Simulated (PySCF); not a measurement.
**NMR shielding calculation, with input and output: C$_{5}$H$_{10}$O$_{2}$**

The run: NMR shielding calculation of C$_{5}$H$_{10}$O$_{2}$ (propyl acetate), SMILES CCCOC(C)=O. Method and program: GIAO KT2/pcSseg-1 NMR shielding, non-relativistic, gas phase (PySCF 2.14.0).

The geometry comes from this level: GFN2-xTB, MD frame at 5757 fs, 800 K. Figures and captions count atoms from 1; the log counts them from 0 in places.

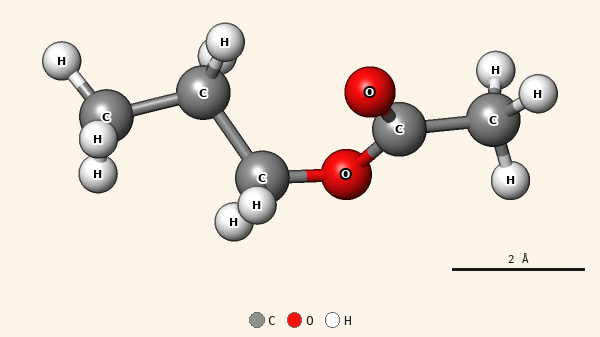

*The input geometry (ball-and-stick view, seen at a tilt).*

Bond lengths as drawn: C–C 1.51 to 1.58 Å, C–H 1.05 to 1.17 Å and C–O 1.24 to 1.35 Å.

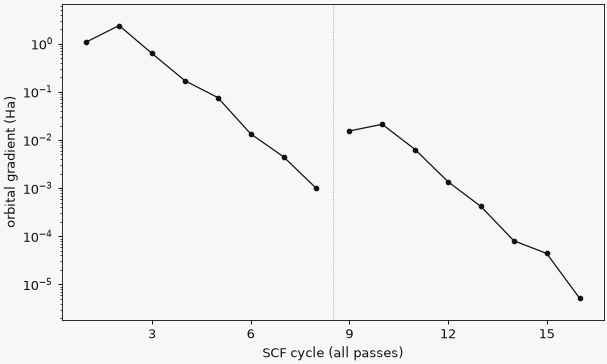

*Convergence of the self-consistent field: orbital gradient against the SCF cycle. The dotted line marks the change from a coarse to the final integration grid.*

The first 8 cycles use a coarse grid, the final grid takes over at cycle 9, and the field converges after 16 cycles in all.

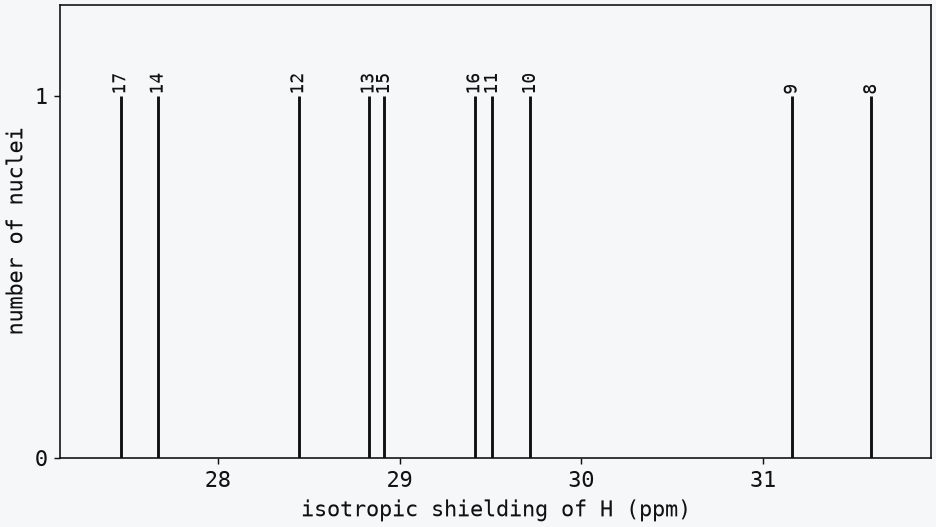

*Isotropic shieldings of the hydrogen nuclei in this fixed geometry, labelled by atom number; shielding grows to the right, so chemical shift grows to the left.*

The least shielded is H17 (27.5 ppm), the most shielded H8 (31.6 ppm).

The input and output of the run follow.

### Input file
```
{"job": {"kind": "nmr", "xc": "KT2", "basis": "pcSseg-1", "pop": false}, "charge": 0, "multiplicity": 1}
C      7.053198    -2.188669     0.476678
C      6.851388    -0.908933     1.282049
C      8.170400    -0.532112     2.072935
O      8.322796     0.687772     2.599135
C      7.510851     0.957061     3.643926
C      7.605180     2.362725     4.190541
O      6.668485     0.133526     4.029267
H      7.120240    -2.953212     1.186681
H      8.043494    -2.102942     0.050199
H      6.236352    -2.385014    -0.249404
H      6.583098    -0.021778     0.597555
H      5.953383    -0.916920     1.928557
H      8.960371    -0.589169     1.369106
H      8.307731    -1.289041     2.828212
H      7.090253     3.045054     3.506020
H      8.643764     2.647258     4.132265
H      7.059095     2.455446     5.219917
```

The first line tells a small driver script what to run in PySCF; the rest is the geometry in Å.

Launch command:
```bash
OMP_NUM_THREADS=1 python <driver script> task.json out
```

### What the program printed
```
coarse grid: 13808 points
cycle   1  E = -352.2265443898  dE =  8.046e-01  |g| = 1.081e+00  |ddm| = 3.499e+00
cycle   2  E = -351.2117060850  dE =  1.015e+00  |g| = 2.386e+00  |ddm| = 2.949e+00
cycle   3  E = -352.3774002240  dE = -1.166e+00  |g| = 6.274e-01  |ddm| = 2.575e+00
cycle   4  E = -352.4565894408  dE = -7.919e-02  |g| = 1.710e-01  |ddm| = 5.549e-01
cycle   5  E = -352.4605789294  dE = -3.989e-03  |g| = 7.610e-02  |ddm| = 1.384e-01
cycle   6  E = -352.4618971275  dE = -1.318e-03  |g| = 1.347e-02  |ddm| = 6.024e-02
cycle   7  E = -352.4619364634  dE = -3.934e-05  |g| = 4.484e-03  |ddm| = 1.430e-02
cycle   8  E = -352.4619412725  dE = -4.809e-06  |g| = 9.852e-04  |ddm| = 5.488e-03
final grid: 132176 points
cycle   9  E = -352.5393731671  dE = -2.496e-04  |g| = 1.540e-02  |ddm| = 4.912e-02
cycle  10  E = -352.5393141262  dE =  5.904e-05  |g| = 2.120e-02  |ddm| = 3.015e-02
cycle  11  E = -352.5394245070  dE = -1.104e-04  |g| = 6.344e-03  |ddm| = 1.957e-02
cycle  12  E = -352.5394318904  dE = -7.383e-06  |g| = 1.363e-03  |ddm| = 4.995e-03
cycle  13  E = -352.5394322507  dE = -3.603e-07  |g| = 4.170e-04  |ddm| = 1.267e-03
cycle  14  E = -352.5394322891  dE = -3.840e-08  |g| = 8.090e-05  |ddm| = 4.235e-04
cycle  15  E = -352.5394322901  dE = -9.622e-10  |g| = 4.401e-05  |ddm| = 7.560e-05
cycle  16  E = -352.5394322905  dE = -3.931e-10  |g| = 5.189e-06  |ddm| = 3.223e-05
converged SCF energy = -352.5394322905

GIAO shielding tensors (ppm)
atom      isotropic    diamagn.    paramagn.     s11        s22        s33       span
  0 C      174.829     241.571     -66.742    160.952    174.550    188.986     28.034
  1 C      154.055     264.740    -110.685    131.309    160.993    169.864     38.555
  2 C      122.236     247.313    -125.077     81.014    125.206    160.487     79.473
  3 O      114.541     399.943    -285.402    -65.863    188.270    221.216    287.079
  4 C        9.222     271.845    -262.623    -85.516     46.489     66.693    152.209
  5 C      158.501     252.664     -94.164    133.485    151.529    190.487     57.002
  6 O     -148.912     417.271    -566.183   -444.053   -259.326    256.642    700.696
  7 H       31.597      31.090       0.507     26.934     30.258     37.597     10.663
  8 H       31.160      27.671       3.489     26.769     30.301     36.410      9.641
  9 H       29.720      35.844      -6.124     25.436     26.898     36.826     11.390
 10 H       29.510      43.477     -13.967     25.243     29.051     34.238      8.994
 11 H       28.444      44.707     -16.262     23.214     29.416     32.703      9.489
 12 H       28.831      26.400       2.431     23.339     30.998     32.158      8.819
 13 H       27.671      26.818       0.853     22.888     28.971     31.155      8.266
 14 H       28.916      39.043     -10.126     25.799     27.878     33.071      7.271
 15 H       29.413      16.710      12.703     25.409     29.095     33.735      8.326
 16 H       27.465      25.080       2.385     23.817     25.951     32.627      8.810
```

### Results in brief

```json
{"quantity": "outcome", "value": "converged"}
{"quantity": "total energy", "value": "−352.539432 hartree"}
{"quantity": "HOMO", "value": "−6.30 eV"}
{"quantity": "LUMO", "value": "−1.11 eV"}
{"quantity": "dipole moment", "value": "1.69 D"}
{"quantity": "isotropic shielding, C", "value": "9.2 to 174.8 ppm"}
{"quantity": "isotropic shielding, O", "value": "−148.9 to 114.5 ppm"}
{"quantity": "isotropic shielding, H", "value": "27.5 to 31.6 ppm"}
{"quantity": "hardware", "value": "1 CPU thread, shared host"}
{"quantity": "wall time", "value": "32 s"}
{"quantity": "peak memory", "value": "0.6 GiB"}
```

Hardware used: one thread of Arm Neoverse V1. The machine was shared with other jobs.
